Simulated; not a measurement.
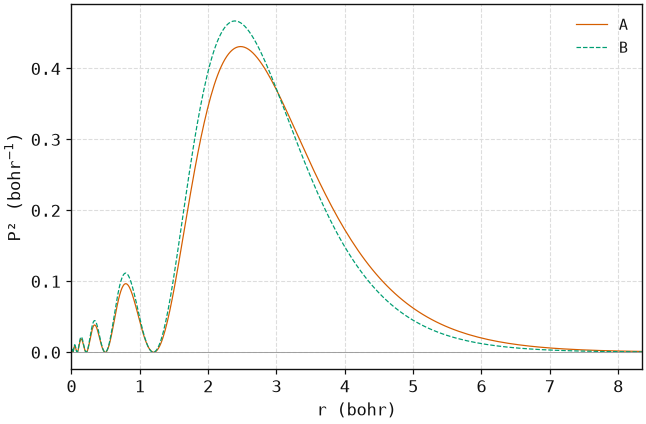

The neutral osmium atom was computed in two configurations: [Xe] 4f14 5d5 6s2 6p1; [Xe] 4f14 5d6 6s2. Computed with the in-house radial solver: scalar-relativistic Kohn-Sham, PBE, spin-unpolarised, spherical densities, point nucleus.

The plot shows P² of the 6s orbital in both runs (large components where relativistic).

Which curve belongs to which run?

Answer. A is [Xe] 4f14 5d6 6s2 (⟨r⟩ = 2.98 bohr, eigenvalue −6.15 eV); B is [Xe] 4f14 5d5 6s2 6p1 (⟨r⟩ = 2.82 bohr, eigenvalue −8.10 eV). The orbital is smaller where the other electrons screen the nucleus less.

Time and hardware: of two timed runs behind this, the shorter took 0.18 s of wall time and the longer 0.2 s, on one thread (processor not recorded).
